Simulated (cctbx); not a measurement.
# Bonding in the diffraction of ZrB₂

ZrB₂ (space group P6/mmm, No. 191), a = 3.172 Å and c = 3.530 Å. Static structure factors of the conventional cell, from a PBE density from GPAW (a 550 eV cutoff and 8 × 8 × 7 k-points), are set against those of free spherical atoms at the same places. The cell and the atoms were relaxed with PBE first.

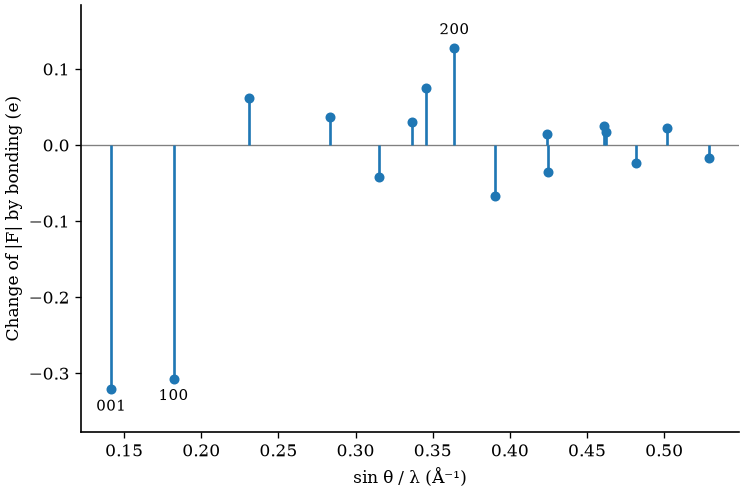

Among the reflections shown the largest change is on 001: |F| goes from 27.32 to 27.00 e, a change of −1.2 %. Past 0.34 Å⁻¹ no reflection shown changes by more than 0.13 e. Bonding rearranges the outer electrons, which are spread out and therefore scatter to small angles alone.

| reflection | d (Å) | free atoms (e) | crystal (e) | change (e) |
| --- | --- | --- | --- | --- |
| 001 | 3.530 | 27.32 | 27.00 | −0.321 |
| 100 | 2.747 | 29.28 | 28.97 | −0.307 |
| 101 | 2.168 | 32.39 | 32.45 | 0.062 |
| 002 | 1.765 | 31.90 | 31.94 | 0.037 |
| 110 | 1.586 | 30.36 | 30.32 | −0.042 |
| 102 | 1.485 | 23.90 | 23.93 | 0.030 |
| 111 | 1.447 | 21.79 | 21.87 | 0.075 |
| 200 | 1.373 | 23.02 | 23.15 | 0.128 |

Values given without a source come from calculations.

Wall times in the study that this comes from, which may hold more runs than are used here (ZrB2), on shared hosts:

| program | run | level | atoms | k-mesh | cutoff | hardware | wall time |
| --- | --- | --- | --- | --- | --- | --- | --- |
| GPAW | SCF and density | PBE | 3 | 8×8×7 | 550 eV | 4 MPI ranks of Arm Neoverse V2 | 6.3 s |
| cctbx | structure factors | – | – | – | – | 1 thread of Arm Neoverse V2 | 0.28 s |

Each time is that of one step. Some steps read the files of earlier runs, which need not all be listed here.
